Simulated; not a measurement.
# GeF2 (model cell, started as fluorite): following an unstable mode, part 3 of 3

Wanted: the energy along a soft mode of GeF2 (model cell, started as fluorite) and the structure at the end.

DFT PBEsol, scalar-relativistic, plane waves, PAW.

So far. Step 4 (The mode frozen in, largest atomic shift 0.32 Å): The energy, extrapolated to zero smearing, is -23.40 meV/atom against the undistorted cell. Step 5 (Energy along the mode, all amplitudes (two of the runs …): The lowest of the steps tried is at 0.32 Å, 23.4 meV/atom below the parent; the bottom of the well need not coincide with a step.

The structure was built from a prototype and need not be the compound's stable phase.

**6. Relaxation from the frozen mode (continued)**

The steps of the relaxation (22 of 38):

```
step  energy less that of the first step (eV)  largest force component (eV/Å)  pressure (GPa)  volume (Å³)
   1                                   0.0000                          0.2103            5.96       162.18
   3                                  -0.4250                          0.3707           -1.78       177.08
   5                                  -0.7738                          0.3453            1.07       183.25
   6                                  -0.8688                          0.0646            1.28       181.95
   8                                  -0.8894                          0.0123            0.03       184.51
  10                                  -0.8885                          0.0008            0.00       184.81
  12                                  -1.3938                          0.0617            1.18       196.08
  13                                  -1.3696                          0.1516            0.40       207.15
  15                                  -1.3735                          0.0052            0.00       207.67
  17                                  -1.3702                          0.1362           -0.40       207.79
  19                                  -1.3716                          0.0007           -0.01       207.96
 20*                                  -1.5712                          0.0062            0.78       207.96
  22                                  -1.5755                          0.0237            0.11       219.72
  24                                  -1.5703                          0.0096            0.04       221.01
  26                                  -1.5702                          0.0002            0.00       221.03
 27*                                  -1.6388                          0.0029            0.18       221.03
  29                                  -1.6305                          0.0022            0.00       225.69
  31                                  -1.6307                          0.0010            0.00       225.64
  33                                  -1.6450                          0.0006            0.01       226.72
  34                                  -1.6438                          0.0004            0.00       227.13
  36                                  -1.6478                          0.0027            0.01       227.49
 38*                                  -1.6490                          0.0006            0.00       227.53
```

Relaxation steps marked * repeat the geometry before them on a plane-wave basis chosen anew for their cell, so energy and pressure can jump there. Other such steps can lie between the rows shown. Relaxation step 17 was tried and not accepted.

The run keeps the 8 symmetry operations that it works with, so distortions that break them were not tested.

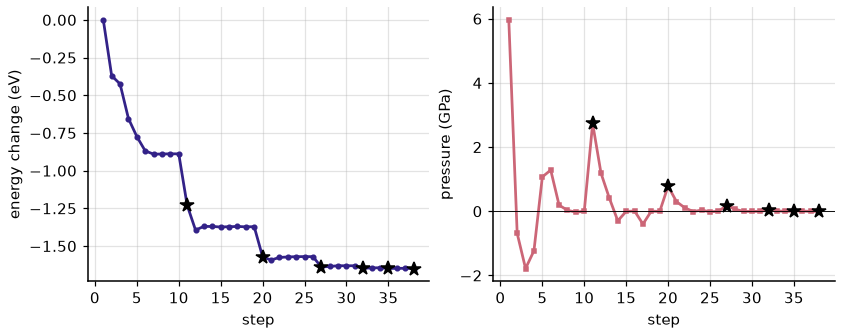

Energy and pressure along the relaxation. Stars mark steps on a basis chosen anew.

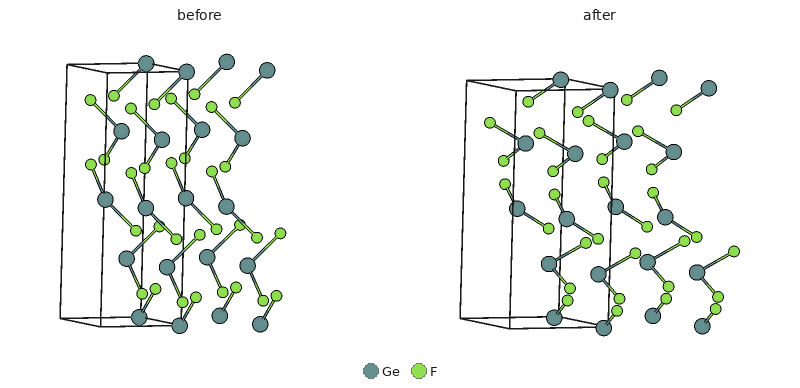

Before and after, at one scale.

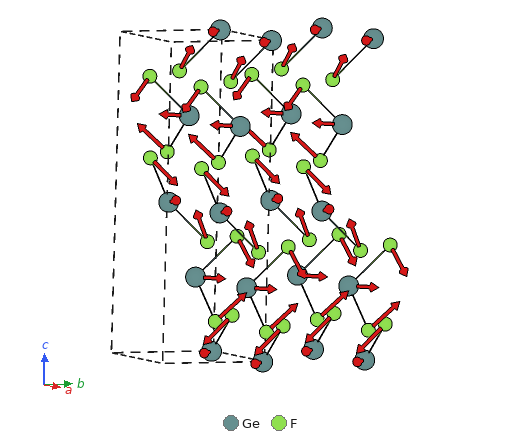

Displacements in the relaxation, exaggerated, measured against the changing cell; the longest in the cell stands for 0.58 Å. 2×2×1 cells are drawn. Some periodic images of atoms are drawn too.

```
     cell as run  before   after   change
           a (Å)   3.856   4.718  +22.4 %
           b (Å)   3.856   4.718  +22.4 %
           c (Å)  10.907  10.222   -6.3 %
volume (Å³/atom)   13.51   18.96  +40.3 %
```

The atoms that moved most (Å, as changes of fractional coordinates times the final cell):

```
atom      dx      dy      dz  length
 F11  -0.380   0.282   0.335   0.580
  F5   0.380  -0.335  -0.282   0.580
 F10   0.380  -0.282   0.335   0.580
  F6   0.380   0.335   0.282   0.580
  F8  -0.380  -0.335   0.282   0.580
 F12  -0.380  -0.282  -0.335   0.580
  F9   0.380   0.282  -0.335   0.580
  F7  -0.380   0.335  -0.282   0.580
```

The relaxed structure:

```xyz
12
Lattice="0.0000 -3.3361 -3.3361 0.0000 3.3361 -3.3361 10.2216 0.0000 0.0000" Properties=species:S:1:pos:R:3 pbc="T T T"
Ge    7.6662    0.0000   -2.7388
Ge    2.5554    0.0000   -3.9335
Ge    5.1108    0.5974    0.0000
Ge    0.0000   -0.5974    0.0000
F     9.3237    1.4329   -2.3283
F     4.2129    1.9033   -1.0078
F     6.0087   -1.4329   -2.3283
F     0.8979   -1.9033   -1.0078
F     1.6575    2.3283   -1.9033
F     6.7683    1.0078   -1.4329
F     8.5641   -1.0078   -1.4329
F     3.4533   -2.3283   -1.9033
```

Numbers from this step:

| Quantity | Value |
| --- | --- |
| pressure | -0.002385 GPa |
| gap on the k-mesh | 4.468 eV |
| volume per atom | 18.96 Å³ |

The distorted start has space group P4_12_12; the relaxation ends in P4_12_12.

**7. Results**

| Quantity | Value |
| --- | --- |
| unstable mode of the parent | q = (0, 0.25, 0.25), 130i cm⁻¹ |
| depth at the lowest point sampled | 23.4 meV/atom |
| largest atomic shift at that point | 0.32 Å |
| space group reached (within 0.01 Å) | P4_12_12 |
| energy gained over the parent (first relaxation, on the mesh of the frozen mode) | 161 meV/atom |
| volume per atom, phase reached | 19.0 Å³ |
| gap on the k-mesh, phase reached | 4.47 eV |

**Reading.** Along this mode the structure falls into P4_12_12, 161 meV/atom below the parent. At the parent's cell the well is 23.40 meV/atom deep on the steps tried, with its lowest point at a shift of 0.32 Å. Relaxing atoms and cell changes the gain by +137.42 meV/atom against the lowest step (energies at zero smearing). Most of the total comes from this relaxation. The modes of the phase reached were not computed on this path. Of the 4 patterns followed to their end from this parent, this one reaches the lowest energy. Each path keeps the symmetry of its pattern, so a lower phase may lie along a pattern not tried. The program warns that the interpolation holds no quadrupole term, so branches close to Γ can be off in this crystal. The volume moved by more than a tenth on the k mesh of the start, so the energy gain is rough. The starting cell was built on a prototype and not taken from a measurement, so the phase need not exist.

Measured cost of this study's runs, whether or not they are used above (PBEsol, GeF2, cutoff 420 eV), all on 4 threads of Arm Neoverse V1, shared host:

| run | atoms | k-mesh | q-mesh | runs | wall time |
| --- | --- | --- | --- | --- | --- |
| DFPT phonons | 3 | 8×8×8 | 4×4×4 | 1 | 1.8 min |
| SCF | 12 | 6×6×2 | – | 2 | 3.5 to 4.8 s each |
| cell relaxation | 12 | 6×6×2 | – | 1 | 4.6 min |

[Logs are printed without paths, hosts, clocks, repeated set-up lines and the standing remarks that a program may print on its own settings, such as how far it seeks lower states.]

[Hosts, paths, dates, database ids (printed as entryN), source tags and the programs' standing remarks are cut or masked in the printed files.]
